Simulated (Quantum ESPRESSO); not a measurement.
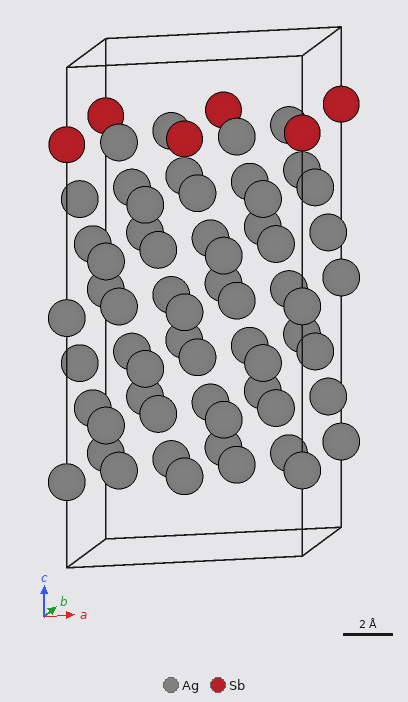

Figure 1. The input geometry (spheres-only view of the 2 × 1 repeat of the cell, with the vacuum cut short, seen slightly off an axis). An atom can appear more than once, as a periodic image.

## Relax calculation, with input and output: Ag$_{20}$Sb

System: Ag$_{20}$Sb (slab, 21 atoms in the cell).
Method: Kohn-Sham DFT of a periodic cell, PBEsol, GBRV 1.5 PBEsol (Quantum ESPRESSO 7.5).

The run did not end well.

Input file
```
&CONTROL
  calculation = 'relax'
  prefix = 'pwscf'
  outdir = './tmp'
  pseudo_dir = './pseudo'
  tprnfor = .true.
  disk_io = 'low'
  nstep = 40
  forc_conv_thr = 0.0004
  etot_conv_thr = 1d-05
/
&SYSTEM
  ibrav = 0
  nat = 21
  ntyp = 2
  ecutwfc = 56
  ecutrho = 448
  nbnd = 241
  occupations = 'smearing'
  smearing = 'fd'
  degauss = 0.00367493
/
&ELECTRONS
  conv_thr = 4.2d-09
  electron_maxstep = 120
  mixing_beta = 0.5
/
&IONS
  ion_dynamics = 'bfgs'
/
ATOMIC_SPECIES
Ag   107.8682 ag_pbesol_v1.4.uspp.F.UPF
Sb   121.7600 sb_pbesol_v1.4.uspp.F.UPF
CELL_PARAMETERS angstrom
   4.3168868991    2.4923558133    0.0000000000
   0.0000000000    4.9847116266    0.0000000000
   0.0000000000    0.0000000000   26.0988935736
ATOMIC_POSITIONS crystal
Ag     0.0000000000    0.0000000000    0.2298948031
Ag     0.3333333333    0.0000000000    0.3199298688
Ag     0.0000000000    0.3333333333    0.4099649344
Ag     0.0000000000    0.0000000000    0.5000000000
Ag     0.3333333333    0.0000000000    0.5900350656
Ag     0.0000000000    0.3333333333    0.6800701312
Sb     0.0000000000    0.0000000000    0.7854315171
Ag     0.3333333333    0.3333333333    0.2298948031
Ag     0.6666666667    0.3333333333    0.3199298688
Ag     0.3333333333    0.6666666667    0.4099649344
Ag     0.3333333333    0.3333333333    0.5000000000
Ag     0.6666666667    0.3333333333    0.5900350656
Ag     0.3333333333    0.6666666667    0.6800701312
Ag     0.3333333333    0.3333333333    0.7701051969
Ag     0.6666666667    0.6666666667    0.2298948031
Ag     0.0000000000    0.6666666667    0.3199298688
Ag     0.6666666667    0.0000000000    0.4099649344
Ag     0.6666666667    0.6666666667    0.5000000000
Ag     0.0000000000    0.6666666667    0.5900350656
Ag     0.6666666667    0.0000000000    0.6800701312
Ag     0.6666666667    0.6666666667    0.7701051969
K_POINTS automatic
7 7 1 0 0 0
```

Machine: 8 threads of Arm Neoverse V1, 24 GiB of memory available, shared host.

Launched with:
```bash
OMP_NUM_THREADS=1 mpirun -n 8 pw.x -nk 2 -in pw.in > pw.out
```

Log
```
This program is part of the open-source Quantum ESPRESSO suite
     for quantum simulation of materials; please cite
         "P. Giannozzi et al., J. Phys.:Condens. Matter 21 395502 (2009);
         "P. Giannozzi et al., J. Phys.:Condens. Matter 29 465901 (2017);
         "P. Giannozzi et al., J. Chem. Phys. 152 154105 (2020);
          URL
     in publications or presentations arising from this work. More details at

     Message from routine setup:
     using ibrav=0 with symmetry is DISCOURAGED, use correct ibrav instead

     K-points division:     npool     =       2
     Subspace diagonalization in iterative solution of the eigenvalue problem:
     one sub-group per band group will be used
     scalapack distributed-memory algorithm (size of sub-group:  2*  2 procs)

     --------------------
     sticks:   dense  smooth     PW     G-vecs:    dense   smooth      PW
     Min         681     342     94               151699    53660    8034
     Max         682     343     95               151722    53685    8057
     Sum        2725    1369    379               606837   214675   32195

     Using Slab Decomposition

     bravais-lattice index     =            0
     lattice parameter (alat)  =       9.4197  a.u.
     unit-cell volume          =    3789.9145 (a.u.)^3
     number of atoms/cell      =           21
     number of atomic types    =            2
     number of electrons       =       395.00
     number of Kohn-Sham states=          241
     kinetic-energy cutoff     =      56.0000  Ry
     charge density cutoff     =     448.0000  Ry
     scf convergence threshold =      4.2E-09
     mixing beta               =       0.5000
     number of iterations used =            8  plain     mixing
     energy convergence thresh.=      1.0E-05
     force convergence thresh. =      4.0E-04
     Exchange-correlation= SLA  PW   PSX  PSC
                           (   1   4  10   8   0   0   0)
     nstep                     =           40

     celldm(1)=   9.419740  celldm(2)=   0.000000  celldm(3)=   0.000000
     celldm(4)=   0.000000  celldm(5)=   0.000000  celldm(6)=   0.000000

     crystal axes: (cart. coord. in units of alat)
               a(1) = (   0.866025   0.500000   0.000000 )
               a(2) = (   0.000000   1.000000   0.000000 )
               a(3) = (   0.000000   0.000000   5.235788 )

     reciprocal axes: (cart. coord. in units 2 pi/alat)
               b(1) = (  1.154701  0.000000  0.000000 )
               b(2) = ( -0.577350  1.000000  0.000000 )
               b(3) = (  0.000000  0.000000  0.190993 )

     PseudoPot. # 1 for Ag read from file:
     ag_pbesol_v1.4.uspp.F.UPF
     Pseudo is Ultrasoft + core correction, Zval = 19.0
     Generated by new atomic code, or converted to UPF format
     Using radial grid of  887 points,  6 beta functions with:
                l(1) =   0
                l(2) =   0
                l(3) =   1
                l(4) =   1
                l(5) =   2
                l(6) =   2
     Q(r) pseudized with  6 coefficients,  rinner =    1.300   1.300   1.300
                                                       1.300   1.300

     PseudoPot. # 2 for Sb read from file:
     sb_pbesol_v1.4.uspp.F.UPF
     Pseudo is Ultrasoft + core correction, Zval = 15.0
     Generated by new atomic code, or converted to UPF format
     Using radial grid of  891 points,  6 beta functions with:
                l(1) =   0
                l(2) =   0
                l(3) =   1
                l(4) =   1
                l(5) =   2
                l(6) =   2
     Q(r) pseudized with  8 coefficients,  rinner =    1.350   1.350   1.350
                                                       1.350   1.350

     atomic species   valence    mass     pseudopotential
     Ag               19.00   107.86820     Ag( 1.00)
     Sb               15.00   121.76000     Sb( 1.00)

      6 Sym. Ops. (no inversion) found

   Cartesian axes

     site n.     atom                  positions (alat units)
         1        Ag     tau(   1) = (   0.0000000   0.0000000   1.2036805  )
         2        Ag     tau(   2) = (   0.2886751   0.1666667   1.6750850  )
         3        Ag     tau(   3) = (   0.0000000   0.3333333   2.1464895  )
         4        Ag     tau(   4) = (   0.0000000   0.0000000   2.6178940  )
         5        Ag     tau(   5) = (   0.2886751   0.1666667   3.0892985  )
         6        Ag     tau(   6) = (   0.0000000   0.3333333   3.5607031  )
         7        Sb     tau(   7) = (   0.0000000   0.0000000   4.1123530  )
         8        Ag     tau(   8) = (   0.2886751   0.5000000   1.2036805  )
         9        Ag     tau(   9) = (   0.5773503   0.6666667   1.6750850  )
        10        Ag     tau(  10) = (   0.2886751   0.8333333   2.1464895  )
        11        Ag     tau(  11) = (   0.2886751   0.5000000   2.6178940  )
        12        Ag     tau(  12) = (   0.5773503   0.6666667   3.0892985  )
        13        Ag     tau(  13) = (   0.2886751   0.8333333   3.5607031  )
        14        Ag     tau(  14) = (   0.2886751   0.5000000   4.0321076  )
        15        Ag     tau(  15) = (   0.5773503   1.0000000   1.2036805  )
        16        Ag     tau(  16) = (   0.0000000   0.6666667   1.6750850  )
        17        Ag     tau(  17) = (   0.5773503   0.3333333   2.1464895  )
        18        Ag     tau(  18) = (   0.5773503   1.0000000   2.6178940  )
        19        Ag     tau(  19) = (   0.0000000   0.6666667   3.0892985  )
        20        Ag     tau(  20) = (   0.5773503   0.3333333   3.5607031  )
        21        Ag     tau(  21) = (   0.5773503   1.0000000   4.0321076  )

     number of k points=     8  Fermi-Dirac smearing, width (Ry)=  0.0037
                       cart. coord. in units 2pi/alat
        k(    1) = (   0.0000000   0.0000000   0.0000000), wk =   0.0408163
        k(    2) = (  -0.0824786   0.1428571   0.0000000), wk =   0.2448980
        k(    3) = (  -0.1649572   0.2857143   0.0000000), wk =   0.2448980
        k(    4) = (  -0.2474358   0.4285714   0.0000000), wk =   0.2448980
        k(    5) = (  -0.0000000   0.2857143   0.0000000), wk =   0.2448980
        k(    6) = (  -0.0824786   0.4285714   0.0000000), wk =   0.4897959
        k(    7) = (   0.4123930  -0.4285714   0.0000000), wk =   0.2448980
        k(    8) = (   0.5773503  -0.4285714   0.0000000), wk =   0.2448980

     Dense  grid:   606837 G-vectors     FFT dimensions: (  64,  64, 360)

     Smooth grid:   214675 G-vectors     FFT dimensions: (  45,  45, 240)

     Initial potential from superposition of free atoms

     starting charge     383.9991, renormalised to     395.0000

     negative rho (up, down):  1.968E-04 0.000E+00
     Starting wfcs are  269 randomized atomic wfcs

     Self-consistent Calculation

     iteration #  1     ecut=    56.00 Ry     beta= 0.50
     Davidson diagonalization with overlap
     ethr =  1.00E-02,  avg # of iterations =  6.4

     total energy              =   -3787.80956862 Ry
     estimated scf accuracy    <    3145.01706237 Ry

     iteration #  2     ecut=    56.00 Ry     beta= 0.50
     Davidson diagonalization with overlap
     c_bands:  2 eigenvalues not converged
     ethr =  1.00E-02,  avg # of iterations = 36.9

     total energy              =   -5389.46415695 Ry
     estimated scf accuracy    <   64264.43746716 Ry

     iteration #  3     ecut=    56.00 Ry     beta= 0.50
     Davidson diagonalization with overlap
     ethr =  1.00E-02,  avg # of iterations = 26.0

     total energy              =   -5638.23678237 Ry
     estimated scf accuracy    <   28535.66110182 Ry

     iteration #  4     ecut=    56.00 Ry     beta= 0.50
     Davidson diagonalization with overlap
     ethr =  1.00E-02,  avg # of iterations = 25.0

     total energy              =   -5909.71425950 Ry
     estimated scf accuracy    <   31807.99954372 Ry

     iteration #  5     ecut=    56.00 Ry     beta= 0.50
     Davidson diagonalization with overlap
     c_bands:  1 eigenvalues not converged
     ethr =  1.00E-02,  avg # of iterations = 16.6

     total energy              =   -6097.58635079 Ry
     estimated scf accuracy    <    4174.62480628 Ry

     iteration #  6     ecut=    56.00 Ry     beta= 0.50
     Davidson diagonalization with overlap
     ethr =  1.00E-02,  avg # of iterations = 10.2

     total energy              =   -5653.86511184 Ry
     estimated scf accuracy    <    7397.49775137 Ry

     iteration #  7     ecut=    56.00 Ry     beta= 0.50
     Davidson diagonalization with overlap
     ethr =  1.00E-02,  avg # of iterations = 14.9

     total energy              =   -6008.29349844 Ry
     estimated scf accuracy    <   24400.49253578 Ry

     iteration #  8     ecut=    56.00 Ry     beta= 0.50
     Davidson diagonalization with overlap
     ethr =  1.00E-02,  avg # of iterations = 13.4

     total energy              =   -6126.64231706 Ry
     estimated scf accuracy    <    3102.23749384 Ry

     iteration #  9     ecut=    56.00 Ry     beta= 0.50
     Davidson diagonalization with overlap
     ethr =  1.00E-02,  avg # of iterations =  8.4

     total energy              =   -6096.12879380 Ry
     estimated scf accuracy    <    1418.02129318 Ry

     iteration # 10     ecut=    56.00 Ry     beta= 0.50
     Davidson diagonalization with overlap
     ethr =  1.00E-02,  avg # of iterations =  3.1

     total energy              =   -6089.73679905 Ry
     estimated scf accuracy    <      68.22839146 Ry

[... 291 further cycles ...]
     iteration #  2     ecut=    56.00 Ry     beta= 0.50
     Davidson diagonalization with overlap
     ethr =  7.45E-07,  avg # of iterations =  9.9

     negative rho (up, down):  1.185E-04 0.000E+00

     total energy              =   -6095.48844302 Ry
     estimated scf accuracy    <       0.47346566 Ry

     iteration #  3     ecut=    56.00 Ry     beta= 0.50
     Davidson diagonalization with overlap
     ethr =  7.45E-07,  avg # of iterations =  9.6

     negative rho (up, down):  1.176E-04 0.000E+00

     total energy              =   -6095.50299844 Ry
     estimated scf accuracy    <       0.04900228 Ry

     iteration #  4     ecut=    56.00 Ry     beta= 0.50
     Davidson diagonalization with overlap
     ethr =  7.45E-07,  avg # of iterations =  3.0

     negative rho (up, down):  1.174E-04 0.000E+00

     total energy              =   -6095.50414533 Ry
     estimated scf accuracy    <       0.00018576 Ry

     iteration #  5     ecut=    56.00 Ry     beta= 0.50
     Davidson diagonalization with overlap
     ethr =  4.70E-08,  avg # of iterations =  1.1

     negative rho (up, down):  1.173E-04 0.000E+00

     total energy              =   -6095.50414832 Ry
     estimated scf accuracy    <       0.00005722 Ry

     iteration #  6     ecut=    56.00 Ry     beta= 0.50
     Davidson diagonalization with overlap
     ethr =  1.45E-08,  avg # of iterations =  1.0

     negative rho (up, down):  1.172E-04 0.000E+00

     total energy              =   -6095.50414976 Ry
     estimated scf accuracy    <       0.00000794 Ry

     iteration #  7     ecut=    56.00 Ry     beta= 0.50
     Davidson diagonalization with overlap
     ethr =  2.01E-09,  avg # of iterations =  1.2

     negative rho (up, down):  1.172E-04 0.000E+00

     total energy              =   -6095.50415049 Ry
     estimated scf accuracy    <       0.00000114 Ry

     iteration #  8     ecut=    56.00 Ry     beta= 0.50
     Davidson diagonalization with overlap
     ethr =  2.89E-10,  avg # of iterations =  1.5

     negative rho (up, down):  1.172E-04 0.000E+00

     total energy              =   -6095.50415059 Ry
     estimated scf accuracy    <       0.00000016 Ry

     iteration #  9     ecut=    56.00 Ry     beta= 0.50
     Davidson diagonalization with overlap
     ethr =  3.96E-11,  avg # of iterations =  2.0

     negative rho (up, down):  1.172E-04 0.000E+00

     total energy              =   -6095.50415060 Ry
     estimated scf accuracy    <       0.00000004 Ry

     iteration # 10     ecut=    56.00 Ry     beta= 0.50
     Davidson diagonalization with overlap
     ethr =  9.44E-12,  avg # of iterations =  2.0

     negative rho (up, down):  1.172E-04 0.000E+00

     total energy              =   -6095.50415060 Ry
     estimated scf accuracy    <          2.9E-09 Ry

     iteration # 11     ecut=    56.00 Ry     beta= 0.50
     Davidson diagonalization with overlap
     ethr =  7.36E-13,  avg # of iterations =  2.0
```

Outcome

```json
{"quantity": "outcome", "value": "stopped at the time limit"}
{"quantity": "wall time", "value": "2.8 h"}
{"quantity": "peak memory", "value": "0.4 GiB"}
```

What went wrong

The run was cut off by its time limit, so the output is incomplete. Notes on the run: negative rho.
